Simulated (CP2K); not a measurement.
# CH6B3F (SMILES BCB(B)F) at PM3

Aim: the vertical electron affinity of CH6B3F at PM3, from 2 runs. 

Program for the calculation: CP2K 2026.2.

4 further runs of the same task are left out: 4 set aside as unsound or not needed.

## Step 1: Starting point

CH6B3F has 11 atoms, charge 0, and is taken as a singlet. As SMILES, `BCB(B)F`. The coordinates come from a GFN2-xTB relaxation. This is one conformer, not always the lowest.

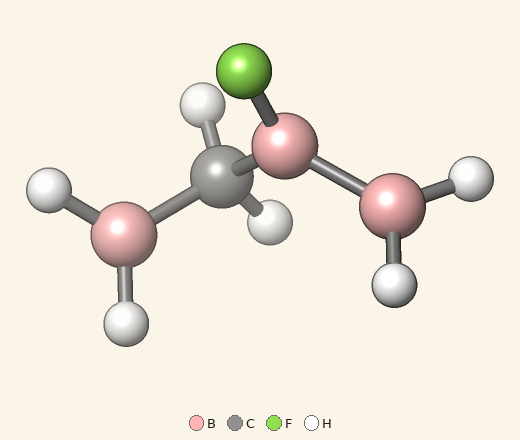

The structure, seen from a chosen angle (boron pink, carbon grey, fluorine green, hydrogen white).

## Step 2: The energy at PM3

File molecule.pdb:

```
HETATM    1 B    MOL A   1      -1.193   0.766  -1.111  1.00  0.00           B
HETATM    2 C    MOL A   1      -0.089  -0.315  -0.883  1.00  0.00           C
HETATM    3 B    MOL A   1       0.828   0.187   0.338  1.00  0.00           B
HETATM    4 B    MOL A   1       0.711  -0.610   1.772  1.00  0.00           B
HETATM    5 F    MOL A   1       1.635   1.207   0.061  1.00  0.00           F
HETATM    6 H    MOL A   1      -2.210   0.688  -0.537  1.00  0.00           H
HETATM    7 H    MOL A   1      -0.999   1.669  -1.826  1.00  0.00           H
HETATM    8 H    MOL A   1       0.571  -0.399  -1.746  1.00  0.00           H
HETATM    9 H    MOL A   1      -0.504  -1.295  -0.651  1.00  0.00           H
HETATM   10 H    MOL A   1      -0.108  -0.344   2.565  1.00  0.00           H
HETATM   11 H    MOL A   1       1.359  -1.554   2.018  1.00  0.00           H
END
```

File job.inp:

```
&GLOBAL
    PROJECT job
    RUN_TYPE ENERGY
    PRINT_LEVEL MEDIUM
&END GLOBAL

&FORCE_EVAL
    METHOD Quickstep
    &DFT
        CHARGE 0
        MULTIPLICITY 1
        &QS
            METHOD PM3
            EPS_DEFAULT 1.0E-10
            &SE
                &COULOMB
                    CUTOFF [angstrom] 50
                    RC_RANGE [angstrom] 0
                &END COULOMB
                &EXCHANGE
                    CUTOFF [angstrom] 50
                    RC_RANGE [angstrom] 0
                &END EXCHANGE
            &END SE
        &END QS
        # no periodic images
        &POISSON
            PERIODIC NONE
            POISSON_SOLVER ANALYTIC
        &END POISSON
        # SCF settings
        &SCF
            SCF_GUESS ATOMIC
            EPS_SCF 1.0E-06
            MAX_SCF 30
            &OT ON
                MINIMIZER CG
                PRECONDITIONER FULL_ALL
            &END OT
            &OUTER_SCF
                EPS_SCF 1.0E-06
                MAX_SCF 10
            &END OUTER_SCF
        &END SCF
        # extra output
        &PRINT
            &MOMENTS
                PERIODIC F
                REFERENCE COM
                MAX_MOMENT 1
            &END MOMENTS
            &MO_CUBES
                NLUMO 5
                NHOMO -1
                WRITE_CUBE F
            &END MO_CUBES
            &HIRSHFELD OFF
            &END HIRSHFELD
        &END PRINT
    &END DFT
    &SUBSYS
        # box in angstrom
        &CELL
            ABC [angstrom] 19.8 19.2 20.4
            PERIODIC NONE
        &END CELL
        &TOPOLOGY
            COORD_FILE_NAME molecule.pdb
            COORD_FILE_FORMAT PDB
            CONN_FILE_FORMAT OFF
            &CENTER_COORDINATES
            &END CENTER_COORDINATES
        &END TOPOLOGY
    &END SUBSYS
&END FORCE_EVAL
```

Launch:

```bash
$ OMP_NUM_THREADS=1 cp2k.psmp -i job.inp -o job.out
```

Output (excerpt; [...] marks lines left out):

```text
CP2K| version string:                                       CP2K version 2026.2
[...]
 GLOBAL| Method name                                                        CP2K
[...]
 GLOBAL| Run type                                                         ENERGY
[...]
                             - Atoms:                                         11
[...]
                             - Spherical basis functions:                     26
[...]
 Number of electrons:                                                         26
[...]
     1 OT CG       0.15E+00    0.0     0.25725001       -25.9879424219 -2.60E+01
[...]
     8 OT CG       0.46E+00    0.0     0.00000035       -30.3457318958 -1.14E-10
  *** SCF run converged in     8 steps ***
  Core-core repulsion energy [eV]:                           1533.73379275679190
  Core Hamiltonian energy [eV]:                             -1325.49716984423640
  Two-electron integral energy [eV]:                        -2067.97196387640224
  Electronic energy [eV]:                                   -2359.48315178243729
  Total energy [eV]:                                         -825.74935902564562
  Atomic reference energy [eV]:                               822.95581376812595
  Heat of formation [kcal/mol]:                               -64.42068913564721
[...]
 SE_DIPOLE| Moment [Debye]          0.36179633       0.78744077      -0.15652194
 SE_DIPOLE| Derivative [a.u.]       0.00000000       0.00000000       0.00000000
 *** WARNING in qs_scf_post_se.F:140 :: Printing of MO cube files not ***
 *** implemented for Semi-Empirical method.                           ***
 ENERGY| Total FORCE_EVAL ( QS ) energy [hartree]            -30.345731895832635
[...]
```

It took 1 s on 1 thread of Arm Neoverse N1, shared host; peak memory 0.14 GiB.

## Step 3: The doublet anion at the same level

molecule.pdb is that of step 2.

File molecule.inp:

```
&GLOBAL
   PROJECT_NAME molecule
   RUN_TYPE ENERGY
   PRINT_LEVEL MEDIUM
&END

&FORCE_EVAL
   METHOD QUICKSTEP
   &DFT
      CHARGE -1
      MULTIPLICITY 2
      UKS T
      &QS
         METHOD PM3
         EPS_DEFAULT 1.0E-10
         &SE
            &COULOMB
               CUTOFF [angstrom] 50
               RC_RANGE [angstrom] 0
            &END
            &EXCHANGE
               CUTOFF [angstrom] 50
               RC_RANGE [angstrom] 0
            &END
         &END
      &END
      &POISSON
         PERIODIC NONE
         POISSON_SOLVER ANALYTIC
      &END
      # SCF settings
      &SCF
         SCF_GUESS ATOMIC
         EPS_SCF 1.0E-06
         MAX_SCF 150
         &DIAGONALIZATION
            ALGORITHM STANDARD
         &END
         &MIXING
            METHOD DIRECT_P_MIXING
            ALPHA 0.4
         &END
      &END
      # extra output
      &PRINT
         &MOMENTS
            PERIODIC F
            REFERENCE COM
            MAX_MOMENT 1
         &END
         &MO ON
            ENERGIES T
            OCCUPATION_NUMBERS T
            NDIGITS 6
            &EACH
               QS_SCF 0
            &END
            ADD_LAST NUMERIC
         &END
         &HIRSHFELD OFF
         &END
      &END
   &END
   # structure
   &SUBSYS
      # vacuum box
      &CELL
         ABC 19.8 19.2 20.4
         PERIODIC NONE
      &END
      &TOPOLOGY
         COORD_FILE_NAME molecule.pdb
         COORD_FILE_FORMAT PDB
         CONN_FILE_FORMAT OFF
         &CENTER_COORDINATES
         &END
      &END
   &END
&END
```

Launch:

```bash
$ OMP_NUM_THREADS=1 cp2k.psmp -i molecule.inp > molecule.out 2>&1
```

Output (excerpt; [...] marks lines left out):

```text
CP2K| version string:                                       CP2K version 2026.2
[...]
 GLOBAL| Method name                                                        CP2K
[...]
 GLOBAL| Run type                                                         ENERGY
[...]
                             - Atoms:                                         11
[...]
                             - Spherical basis functions:                     26
[...]
 Number of electrons:                                                         14
[...]
     1 P_Mix/Diag. 0.40E+00    0.0     0.38677919       -24.7928229226 -2.48E+01
[...]
    48 DIIS/Diag.  0.48E-06    0.0     0.00000088       -30.3396848885 -8.85E-12
  *** SCF run converged in    48 steps ***
  Core-core repulsion energy [eV]:                           1533.73379275679190
  Core Hamiltonian energy [eV]:                             -1350.38563183976794
  Two-electron integral energy [eV]:                        -2017.86594500839215
  Electronic energy [eV]:                                   -2359.31860434396413
  Total energy [eV]:                                         -825.58481158717223
  Atomic reference energy [eV]:                               822.95581376812595
  Heat of formation [kcal/mol]:                               -60.62613475947131
[...]
 SE_DIPOLE| Moment [Debye]          1.00351871      -2.36748825       6.03567466
 SE_DIPOLE| Derivative [a.u.]       0.00000000       0.00000000       0.00000000
 ENERGY| Total FORCE_EVAL ( QS ) energy [hartree]            -30.339684888472007
[...]
```

Run time: 0.59 s. Hardware: 1 thread of Arm Neoverse N1, shared host; peak memory 0.14 GiB.

## Step 4: What came out

At PM3:

| quantity | value |
| --- | --- |
| singlet CH6B3F: total energy | -30.34573 Eh |
| singlet CH6B3F: dipole moment | 0.88 D |
| singlet CH6B3F: heat of formation | -64.4 kcal/mol |
| doublet anion: total energy | -30.33968 Eh |
| doublet anion: HOMO energy (highest over α and β) | -0.30 eV |
| doublet anion: heat of formation | -60.6 kcal/mol |
| vertical electron affinity (to the doublet anion) | -0.165 eV |

In words: The anion lies 0.16 eV (15.9 kJ/mol) above the neutral: the electron isn't bound at this level.
